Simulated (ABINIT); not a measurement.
# CeSnS3 (Pm-3m): zone-centre phonons, part 3 of 4

Aim: the zone-centre modes of CeSnS3 (Pm-3m).

ABINIT 10.8.3; DFT PBE, scalar-relativistic, plane waves, PseudoDojo norm-conserving, 4f in core pseudopotentials.

So far. Step 5 (Ground state): The cell stands at -0.22 GPa: the relaxation ran with a smoothed and higher cutoff, and the difference is a stress of the finite basis. Step 6 (Zone-centre response): The acoustic modes at Γ come out as far as 2.6 cm⁻¹ from zero, where they should vanish, a small numerical error. The lowest optical mode is imaginary, 139i cm⁻¹, an instability at this level and on this k mesh. The relaxed cell has a = 5.477 Å (conventional setting).

The structure was built from a prototype and need not be the compound's stable phase.

## Step 7: Zone-centre analysis

anaddb reads the merged derivatives and imposes the acoustic sum rule.

File anaddb.abi:

```
ddb_filepath "gamma_DDB"
output_file "anaddb.abo"
outdata_prefix "anaddb"
asr 1
chneut 1
enunit 2
eivec 1
nph1l 1
qph1l 0.0 0.0 0.0 1.0
```

File mrgddb.in:

```
gamma_DDB
merged
2
dfpt_gammao_DDB
gso_DDB
```

Run with:

```
mrgddb < mrgddb.in > mrgddb.log
OMP_NUM_THREADS=1 anaddb anaddb.abi > anaddb.log
```

anaddb.abo, the main output file:

```text
-outvars_anaddb: echo values of input variables ----------------------

 Miscellaneous information :
      enunit         2
       eivec         1
         asr         1
 First list of wavevector (reduced coord.) :
       nph1l         1
       qph1l
                     0.00000000E+00  0.00000000E+00  0.00000000E+00    1.000E+00

================================================================================

 read the DDB information and perform some checks

  ==== Info on the Cryst% object ====
 Real(R)+Recip(G) space primitive vectors, cartesian coordinates (Bohr,Bohr^-1):
 R(1)= 10.3500323  0.0000000  0.0000000  G(1)=  0.0966181  0.0000000  0.0000000
 R(2)=  0.0000000 10.3500323  0.0000000  G(2)=  0.0000000  0.0966181  0.0000000
 R(3)=  0.0000000  0.0000000 10.3500323  G(3)=  0.0000000  0.0000000  0.0966181
 Unit cell volume ucvol=  1.1087283E+03 bohr^3
 Angles (23,13,12)=  9.00000000E+01  9.00000000E+01  9.00000000E+01 degrees
 Time-reversal symmetry is present
 Reduced atomic positions [iatom, xred, symbol]:
    1)    0.0000000  0.0000000  0.0000000  Sn
    2)    0.5000000  0.5000000  0.5000000  Ce
    3)    0.5000000  0.5000000  0.0000000   S
    4)    0.5000000  0.0000000  0.5000000   S
    5)    0.0000000  0.5000000  0.5000000   S

 DDB file with 3 blocks has been read.

================================================================================

 Treat the first list of vectors

  Phonon wavevector (reduced coordinates) :  0.00000  0.00000  0.00000
 Phonon energies in Hartree :
  -6.354554E-04 -6.354554E-04 -6.354554E-04 -5.870420E-04 -5.870420E-04
  -5.870420E-04 -5.873353E-05 -5.873353E-05 -5.873353E-05  4.735289E-08
   4.740114E-08  4.754559E-08  1.536400E-03  1.536400E-03  1.536400E-03
 Phonon energies in meV     :
- -1.729162E+01 -1.729162E+01 -1.729162E+01 -1.597423E+01 -1.597423E+01
- -1.597423E+01 -1.598221E+00 -1.598221E+00 -1.598221E+00  1.288538E-03
-  1.289851E-03  1.293781E-03  4.180757E+01  4.180757E+01  4.180757E+01
 Phonon frequencies in cm-1    :
- -1.394663E+02 -1.394663E+02 -1.394663E+02 -1.288408E+02 -1.288408E+02
- -1.288408E+02 -1.289052E+01 -1.289052E+01 -1.289052E+01  1.039276E-02
-  1.040335E-02  1.043505E-02  3.372008E+02  3.372008E+02  3.372008E+02
 Phonon frequencies in Thz     :
- -4.181096E+00 -4.181096E+00 -4.181096E+00 -3.862551E+00 -3.862551E+00
- -3.862551E+00 -3.864481E-01 -3.864481E-01 -3.864481E-01  3.115670E-04
-  3.118845E-04  3.128349E-04  1.010903E+01  1.010903E+01  1.010903E+01
 Phonon energies in Kelvin  :
- -2.006609E+02 -2.006609E+02 -2.006609E+02 -1.853732E+02 -1.853732E+02
- -1.853732E+02 -1.854658E+01 -1.854658E+01 -1.854658E+01  1.495286E-02
-  1.496810E-02  1.501371E-02  4.851567E+02  4.851567E+02  4.851567E+02

 Eigendisplacements
 (will be given, for each mode : in cartesian coordinates
   for each atom the real part of the displacement vector,
   then the imaginary part of the displacement vector - absolute values smaller than 1.0d-7 are set to zero)
  Mode number    1   Energy   -6.354554E-04
 Attention : low frequency mode.
   (Could be unstable or acoustic mode)
-  1  0.00000000E+00  0.00000000E+00  1.30138566E-03
-     0.00000000E+00  0.00000000E+00  0.00000000E+00
-  2  0.00000000E+00  0.00000000E+00  1.64745712E-05
-     0.00000000E+00  0.00000000E+00  0.00000000E+00
-  3  0.00000000E+00  0.00000000E+00 -2.47026556E-04
-     0.00000000E+00  0.00000000E+00  0.00000000E+00
-  4  0.00000000E+00  0.00000000E+00 -2.32118684E-03
-     0.00000000E+00  0.00000000E+00  0.00000000E+00
-  5  0.00000000E+00  0.00000000E+00 -2.32118684E-03
-     0.00000000E+00  0.00000000E+00  0.00000000E+00
  Mode number    2   Energy   -6.354554E-04
 Attention : low frequency mode.
   (Could be unstable or acoustic mode)
-  1  0.00000000E+00  1.30138566E-03  0.00000000E+00
-     0.00000000E+00  0.00000000E+00  0.00000000E+00
-  2  0.00000000E+00  1.64745712E-05  0.00000000E+00
-     0.00000000E+00  0.00000000E+00  0.00000000E+00
-  3  0.00000000E+00 -2.32118684E-03  0.00000000E+00
-     0.00000000E+00  0.00000000E+00  0.00000000E+00
-  4  0.00000000E+00 -2.47026556E-04  0.00000000E+00
-     0.00000000E+00  0.00000000E+00  0.00000000E+00
-  5  0.00000000E+00 -2.32118684E-03  0.00000000E+00
-     0.00000000E+00  0.00000000E+00  0.00000000E+00
  Mode number    3   Energy   -6.354554E-04
 Attention : low frequency mode.
   (Could be unstable or acoustic mode)
-  1  1.30138566E-03  0.00000000E+00  0.00000000E+00
-     0.00000000E+00  0.00000000E+00  0.00000000E+00
-  2  1.64745712E-05  0.00000000E+00  0.00000000E+00
-     0.00000000E+00  0.00000000E+00  0.00000000E+00
-  3 -2.32118684E-03  0.00000000E+00  0.00000000E+00
-     0.00000000E+00  0.00000000E+00  0.00000000E+00
-  4 -2.32118684E-03  0.00000000E+00  0.00000000E+00
-     0.00000000E+00  0.00000000E+00  0.00000000E+00
-  5 -2.47026556E-04  0.00000000E+00  0.00000000E+00
-     0.00000000E+00  0.00000000E+00  0.00000000E+00
  Mode number    4   Energy   -5.870420E-04
 Attention : low frequency mode.
   (Could be unstable or acoustic mode)
-  1  0.00000000E+00  0.00000000E+00  0.00000000E+00
-     0.00000000E+00  0.00000000E+00  0.00000000E+00
-  2  0.00000000E+00  0.00000000E+00  0.00000000E+00
-     0.00000000E+00  0.00000000E+00  0.00000000E+00
-  3  0.00000000E+00  0.00000000E+00  0.00000000E+00
-     0.00000000E+00  0.00000000E+00  0.00000000E+00
-  4  0.00000000E+00  0.00000000E+00 -2.92470830E-03
-     0.00000000E+00  0.00000000E+00  0.00000000E+00
-  5  0.00000000E+00  0.00000000E+00  2.92470830E-03
-     0.00000000E+00  0.00000000E+00  0.00000000E+00
  Mode number    5   Energy   -5.870420E-04
 Attention : low frequency mode.
   (Could be unstable or acoustic mode)
-  1  0.00000000E+00  0.00000000E+00  0.00000000E+00
-     0.00000000E+00  0.00000000E+00  0.00000000E+00
-  2  0.00000000E+00  0.00000000E+00  0.00000000E+00
-     0.00000000E+00  0.00000000E+00  0.00000000E+00
-  3  0.00000000E+00  2.92470830E-03  0.00000000E+00
-     0.00000000E+00  0.00000000E+00  0.00000000E+00
-  4  0.00000000E+00  0.00000000E+00  0.00000000E+00
-     0.00000000E+00  0.00000000E+00  0.00000000E+00
-  5  0.00000000E+00 -2.92470830E-03  0.00000000E+00
-     0.00000000E+00  0.00000000E+00  0.00000000E+00
  Mode number    6   Energy   -5.870420E-04
 Attention : low frequency mode.
   (Could be unstable or acoustic mode)
-  1  0.00000000E+00  0.00000000E+00  0.00000000E+00
-     0.00000000E+00  0.00000000E+00  0.00000000E+00
-  2  0.00000000E+00  0.00000000E+00  0.00000000E+00
-     0.00000000E+00  0.00000000E+00  0.00000000E+00
-  3  2.92470830E-03  0.00000000E+00  0.00000000E+00
-     0.00000000E+00  0.00000000E+00  0.00000000E+00
-  4 -2.92470830E-03  0.00000000E+00  0.00000000E+00
-     0.00000000E+00  0.00000000E+00  0.00000000E+00
-  5  0.00000000E+00  0.00000000E+00  0.00000000E+00
-     0.00000000E+00  0.00000000E+00  0.00000000E+00
  Mode number    7   Energy   -5.873353E-05
 Attention : low frequency mode.
   (Could be unstable or acoustic mode)
-  1  0.00000000E+00  0.00000000E+00 -1.17661485E-03
-     0.00000000E+00  0.00000000E+00  0.00000000E+00
-  2  0.00000000E+00  0.00000000E+00  1.34117074E-03
-     0.00000000E+00  0.00000000E+00  0.00000000E+00
-  3  0.00000000E+00  0.00000000E+00  9.91328619E-04
-     0.00000000E+00  0.00000000E+00  0.00000000E+00
-  4  0.00000000E+00  0.00000000E+00 -1.25302918E-03
-     0.00000000E+00  0.00000000E+00  0.00000000E+00
-  5  0.00000000E+00  0.00000000E+00 -1.25302918E-03
-     0.00000000E+00  0.00000000E+00  0.00000000E+00
  Mode number    8   Energy   -5.873353E-05
 Attention : low frequency mode.
   (Could be unstable or acoustic mode)
-  1  0.00000000E+00  1.17661485E-03  0.00000000E+00
-     0.00000000E+00  0.00000000E+00  0.00000000E+00
-  2  0.00000000E+00 -1.34117074E-03  0.00000000E+00
-     0.00000000E+00  0.00000000E+00  0.00000000E+00
-  3  0.00000000E+00  1.25302918E-03  0.00000000E+00
-     0.00000000E+00  0.00000000E+00  0.00000000E+00
-  4  0.00000000E+00 -9.91328619E-04  0.00000000E+00
-     0.00000000E+00  0.00000000E+00  0.00000000E+00
-  5  0.00000000E+00  1.25302918E-03  0.00000000E+00
-     0.00000000E+00  0.00000000E+00  0.00000000E+00
  Mode number    9   Energy   -5.873353E-05
 Attention : low frequency mode.
   (Could be unstable or acoustic mode)
-  1  1.17661485E-03  0.00000000E+00  0.00000000E+00
-     0.00000000E+00  0.00000000E+00  0.00000000E+00
-  2 -1.34117074E-03  0.00000000E+00  0.00000000E+00
-     0.00000000E+00  0.00000000E+00  0.00000000E+00
-  3  1.25302918E-03  0.00000000E+00  0.00000000E+00
-     0.00000000E+00  0.00000000E+00  0.00000000E+00
-  4  1.25302918E-03  0.00000000E+00  0.00000000E+00
-     0.00000000E+00  0.00000000E+00  0.00000000E+00
-  5 -9.91328619E-04  0.00000000E+00  0.00000000E+00
-     0.00000000E+00  0.00000000E+00  0.00000000E+00
  Mode number   10   Energy    4.735289E-08
 Attention : low frequency mode.
   (Could be unstable or acoustic mode)
-  1  0.00000000E+00  0.00000000E+00  1.24214538E-03
-     0.00000000E+00  0.00000000E+00  0.00000000E+00
-  2  0.00000000E+00  0.00000000E+00  1.24405879E-03
-     0.00000000E+00  0.00000000E+00  0.00000000E+00
-  3  0.00000000E+00  0.00000000E+00  1.24380670E-03
-     0.00000000E+00  0.00000000E+00  0.00000000E+00
-  4  0.00000000E+00  0.00000000E+00  1.24218944E-03
-     0.00000000E+00  0.00000000E+00  0.00000000E+00
-  5  0.00000000E+00  0.00000000E+00  1.24218944E-03
-     0.00000000E+00  0.00000000E+00  0.00000000E+00
  Mode number   11   Energy    4.740114E-08
 Attention : low frequency mode.
   (Could be unstable or acoustic mode)
-  1  0.00000000E+00 -1.24214538E-03  0.00000000E+00
-     0.00000000E+00  0.00000000E+00  0.00000000E+00
-  2  0.00000000E+00 -1.24405879E-03  0.00000000E+00
-     0.00000000E+00  0.00000000E+00  0.00000000E+00
-  3  0.00000000E+00 -1.24218944E-03  0.00000000E+00
-     0.00000000E+00  0.00000000E+00  0.00000000E+00
-  4  0.00000000E+00 -1.24380670E-03  0.00000000E+00
-     0.00000000E+00  0.00000000E+00  0.00000000E+00
-  5  0.00000000E+00 -1.24218944E-03  0.00000000E+00
-     0.00000000E+00  0.00000000E+00  0.00000000E+00
  Mode number   12   Energy    4.754559E-08
 Attention : low frequency mode.
   (Could be unstable or acoustic mode)
-  1  1.24214538E-03  0.00000000E+00  0.00000000E+00
-     0.00000000E+00  0.00000000E+00  0.00000000E+00
-  2  1.24405879E-03  0.00000000E+00  0.00000000E+00
-     0.00000000E+00  0.00000000E+00  0.00000000E+00
-  3  1.24218944E-03  0.00000000E+00  0.00000000E+00
-     0.00000000E+00  0.00000000E+00  0.00000000E+00
-  4  1.24218944E-03  0.00000000E+00  0.00000000E+00
-     0.00000000E+00  0.00000000E+00  0.00000000E+00
-  5  1.24380670E-03  0.00000000E+00  0.00000000E+00
-     0.00000000E+00  0.00000000E+00  0.00000000E+00
  Mode number   13   Energy    1.536400E-03
-  1  0.00000000E+00  0.00000000E+00  1.49863839E-05
-     0.00000000E+00  0.00000000E+00  0.00000000E+00
-  2  0.00000000E+00  0.00000000E+00  7.54002138E-04
-     0.00000000E+00  0.00000000E+00  0.00000000E+00
-  3  0.00000000E+00  0.00000000E+00 -3.81012173E-03
-     0.00000000E+00  0.00000000E+00  0.00000000E+00
-  4  0.00000000E+00  0.00000000E+00  2.29985999E-04
-     0.00000000E+00  0.00000000E+00  0.00000000E+00
-  5  0.00000000E+00  0.00000000E+00  2.29985999E-04
-     0.00000000E+00  0.00000000E+00  0.00000000E+00
  Mode number   14   Energy    1.536400E-03
-  1  0.00000000E+00 -1.49863839E-05  0.00000000E+00
-     0.00000000E+00  0.00000000E+00  0.00000000E+00
-  2  0.00000000E+00 -7.54002138E-04  0.00000000E+00
-     0.00000000E+00  0.00000000E+00  0.00000000E+00
-  3  0.00000000E+00 -2.29985999E-04  0.00000000E+00
-     0.00000000E+00  0.00000000E+00  0.00000000E+00
-  4  0.00000000E+00  3.81012173E-03  0.00000000E+00
-     0.00000000E+00  0.00000000E+00  0.00000000E+00
-  5 -1.20136687E-07 -2.29985999E-04  0.00000000E+00
-     0.00000000E+00  0.00000000E+00  0.00000000E+00
  Mode number   15   Energy    1.536400E-03
-  1  1.49863839E-05  0.00000000E+00  0.00000000E+00
-     0.00000000E+00  0.00000000E+00  0.00000000E+00
-  2  7.54002138E-04  0.00000000E+00  0.00000000E+00
-     0.00000000E+00  0.00000000E+00  0.00000000E+00
-  3  2.29985999E-04  0.00000000E+00  0.00000000E+00
-     0.00000000E+00  0.00000000E+00  0.00000000E+00
-  4  2.29985999E-04 -1.20136687E-07  0.00000000E+00
-     0.00000000E+00  0.00000000E+00  0.00000000E+00
-  5 -3.81012173E-03  0.00000000E+00  0.00000000E+00
-     0.00000000E+00  0.00000000E+00  0.00000000E+00

 Analysis of degeneracies and characters (maximum tolerance=1.00E-06 a.u.)
 For each vibration mode, or group of modes if degenerate,
 the characters are given for each symmetry operation (see the list in the log file).
 Symmetry characters of vibration mode #   1
       degenerate with vibration modes #   2 to    3
  3.0 -3.0 -1.0  1.0 -1.0  1.0 -1.0  1.0  1.0 -1.0 -1.0  1.0  1.0 -1.0 -1.0  1.0
 -0.0  0.0  0.0 -0.0 -0.0  0.0  0.0 -0.0  1.0 -1.0 -1.0  1.0 -1.0  1.0  1.0 -1.0
 -0.0  0.0 -0.0  0.0  0.0 -0.0  0.0 -0.0  1.0 -1.0  1.0 -1.0 -1.0  1.0 -1.0  1.0
 Symmetry characters of vibration mode #   4
       degenerate with vibration modes #   5 to    6
  3.0 -3.0 -1.0  1.0 -1.0  1.0 -1.0  1.0 -1.0  1.0  1.0 -1.0 -1.0  1.0  1.0 -1.0
 -0.0  0.0 -0.0  0.0  0.0 -0.0  0.0 -0.0 -1.0  1.0  1.0 -1.0  1.0 -1.0 -1.0  1.0
 -0.0  0.0  0.0 -0.0  0.0 -0.0 -0.0  0.0 -1.0  1.0 -1.0  1.0  1.0 -1.0  1.0 -1.0
 Symmetry characters of vibration mode #   7
       degenerate with vibration modes #   8 to    9
  3.0 -3.0 -1.0  1.0 -1.0  1.0 -1.0  1.0  1.0 -1.0 -1.0  1.0  1.0 -1.0 -1.0  1.0
  0.0 -0.0  0.0 -0.0 -0.0  0.0 -0.0  0.0  1.0 -1.0 -1.0  1.0 -1.0  1.0  1.0 -1.0
  0.0 -0.0 -0.0  0.0 -0.0  0.0  0.0 -0.0  1.0 -1.0  1.0 -1.0 -1.0  1.0 -1.0  1.0
 Symmetry characters of vibration mode #  10
       degenerate with vibration modes #  11 to   12
  3.0 -3.0 -1.0  1.0 -1.0  1.0 -1.0  1.0  1.0 -1.0 -1.0  1.0  1.0 -1.0 -1.0  1.0
  0.0 -0.0  0.0 -0.0 -0.0  0.0 -0.0  0.0  1.0 -1.0 -1.0  1.0 -1.0  1.0  1.0 -1.0
  0.0 -0.0 -0.0  0.0 -0.0  0.0  0.0 -0.0  1.0 -1.0  1.0 -1.0 -1.0  1.0 -1.0  1.0
 Symmetry characters of vibration mode #  13
       degenerate with vibration modes #  14 to   15
  3.0 -3.0 -1.0  1.0 -1.0  1.0 -1.0  1.0  1.0 -1.0 -1.0  1.0  1.0 -1.0 -1.0  1.0
  0.0 -0.0  0.0 -0.0 -0.0  0.0 -0.0  0.0  1.0 -1.0 -1.0  1.0 -1.0  1.0  1.0 -1.0
  0.0 -0.0 -0.0  0.0 -0.0  0.0  0.0 -0.0  1.0 -1.0  1.0 -1.0 -1.0  1.0 -1.0  1.0
-
```

The job ended after 0.53 s (1 thread of Arm Neoverse V2, shared host).

No LO-TO term; unit eigenvectors of the mass-weighted matrix, from anaddb's displacements. Modes at Γ, with each element's share of the kinetic energy (negative means imaginary):

| mode | frequency (cm⁻¹) | symmetry | Sn % | Ce % | S % |
| --- | --- | --- | --- | --- | --- |
| 1 | -139.5 | T1u | 37 | 0 | 63 |
| 2 | -139.5 | T1u | 37 | 0 | 63 |
| 3 | -139.5 | T1u | 37 | 0 | 63 |
| 4 | -128.8 | T2u | 0 | 0 | 100 |
| 5 | -128.8 | T2u | 0 | 0 | 100 |
| 6 | -128.8 | T2u | 0 | 0 | 100 |
| 7 | -12.9 | T1u | 30 | 46 | 24 |
| 8 | -12.9 | T1u | 30 | 46 | 24 |
| 9 | -12.9 | T1u | 30 | 46 | 24 |
| 10 | 0.0 | acoustic | 33 | 40 | 27 |
| 11 | 0.0 | acoustic | 33 | 40 | 27 |
| 12 | 0.0 | acoustic | 33 | 40 | 27 |
| 13 | 337.2 | T1u | 0 | 15 | 85 |
| 14 | 337.2 | T1u | 0 | 15 | 85 |
| 15 | 337.2 | T1u | 0 | 15 | 85 |

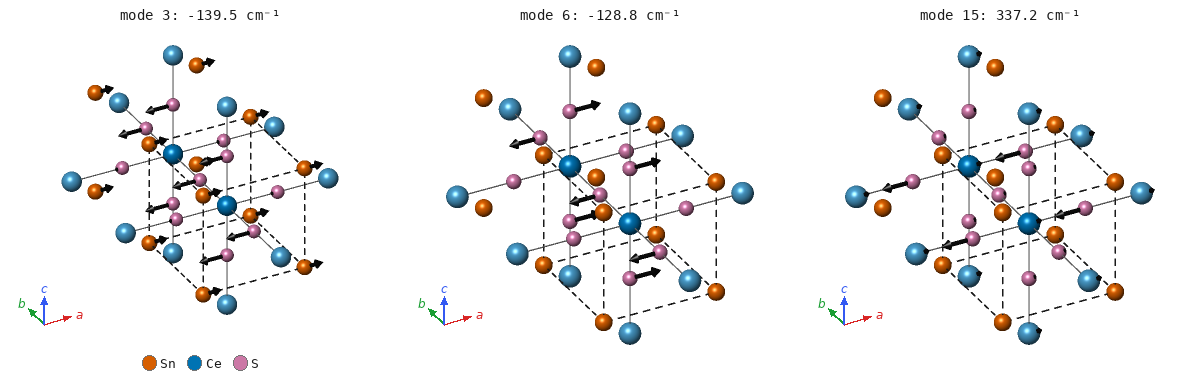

Displacement patterns of modes 3, 6 and 15 at Γ; arrows are exaggerated. 1×2×1 cells are drawn. Some periodic images of atoms are drawn too.

The rule moves no optical mode by more than 0.3 cm⁻¹.

(Continued in part 4 of 4.)

[Host names and launcher messages were left out of these logs when they were recorded.]

[Logs are printed without paths, hosts, clocks, repeated set-up lines and the standing remarks that a program may print on its own settings, such as how far it seeks lower states.]

[Hosts, paths, dates, database ids (printed as entryN), source tags and the programs' standing remarks are cut or masked in the printed files.]
